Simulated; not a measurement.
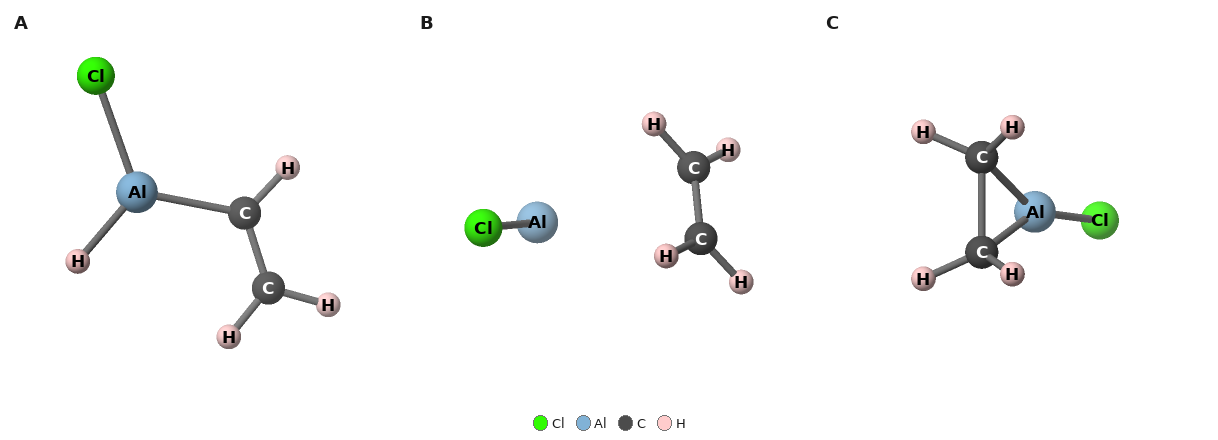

3 stationary structures of one formula. Geometries: PBE0-D4/def2-TZVP. Electronic energies: r2SCAN-D4/def2-TZVPP, without zero-point energy. No frequency run is at hand to confirm each as a minimum. Each is one conformer, not always the lowest.

Which is lowest in energy, and by how much?

A is lowest (Cs); B lies 16.7 kcal/mol above it (C1), C lies 20.3 kcal/mol above it (C2v).

Cost: 3 timed runs behind this (r2SCAN-D4/def2-TZVPP; inputs of 8 atoms) took 4.1 to 4.8 s of wall time each, on 2 threads of Arm Neoverse V2. The hosts were shared with other jobs. The program was a development build.
